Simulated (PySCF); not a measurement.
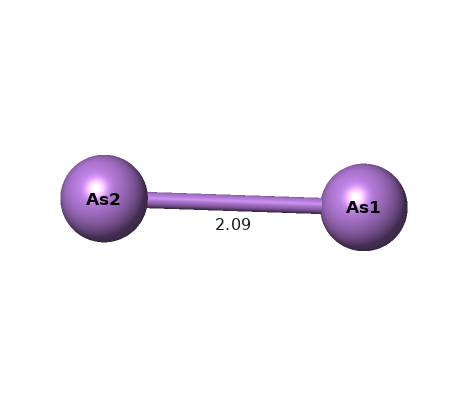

Bond lengths are marked in Å; every bond is drawn as one stick. The computed structure is the end point of a PBE0-D3(BJ)/def2-SVP optimisation. No frequency run is at hand to confirm it as a minimum.

Question: Assign a bond order to each marked bond.

Answer: As1–As2 triple.

Question: Write the SMILES.

Answer: [As]#[As]

Time and hardware: the PBE0-D3(BJ)/def2-SVP geometry optimisation behind this (2 atoms in its input) took 6.9 s of wall time on one thread of Arm Neoverse V1, with a peak memory of 0.29 GiB. The host was shared, so the time is rough.
